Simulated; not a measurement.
# Bands of honeycomb ZnO 6 layers along high-symmetry lines in an electric field

Honeycomb ZnO 6 layers, a = 3.386 Å in the plane. A PBE calculation by the program (a plane-wave cutoff of 420 eV and 18 × 18 × 1 k-points). The field stands at right angles to the layer. Each panel has its zero at its own valence-band top.

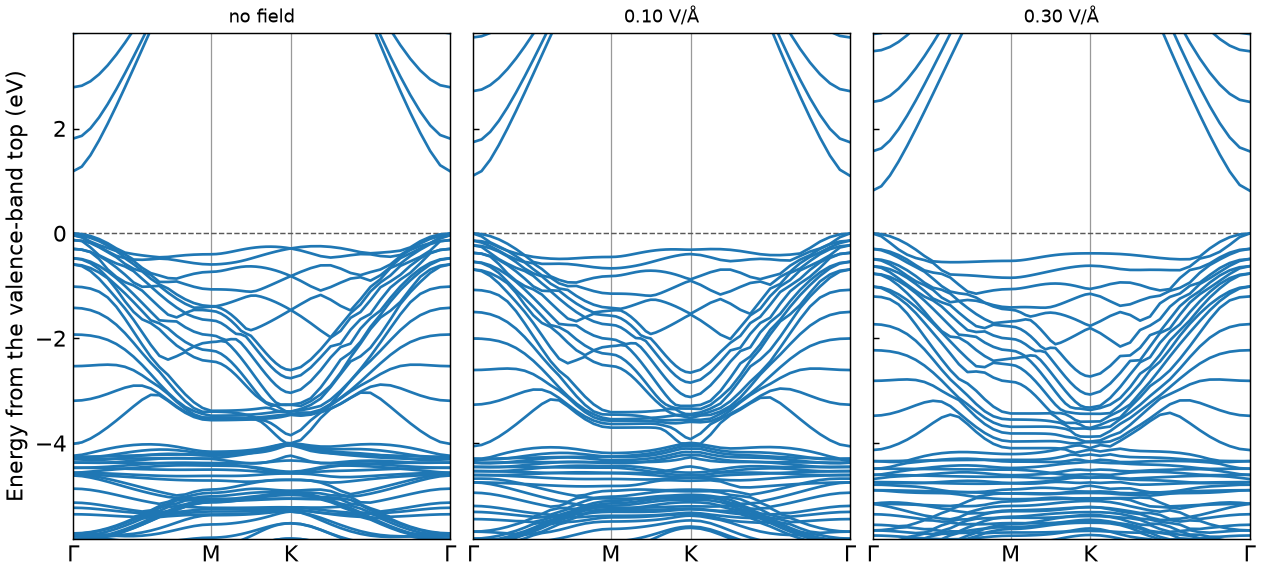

| field | gap on the path (eV) | smallest vertical gap (eV) | valence top | conduction bottom |
| --- | --- | --- | --- | --- |
| no field | 1.19 | 1.19 | Γ | Γ |
| 0.10 V/Å | 1.10 | 1.10 | Γ | Γ |
| 0.30 V/Å | 0.82 | 0.82 | Γ | Γ |

The gap on this path is largest with no field, 1.19 eV, and smallest with 0.30 V/Å, 0.82 eV. Gaps from PBE tend to fall short of measured ones, often by a third or more.

Run times and hardware (PBE-D3(BJ), ZnO, 12 atoms, k-mesh 18×18×1, cutoff 420 eV), all on 4 threads of Arm Neoverse V2, shared host:

| run | runs | wall time |
| --- | --- | --- |
| SCF, bands and DOS | 1 | 42 s |
| SCF and bands | 2 | 47 to 53 s each |
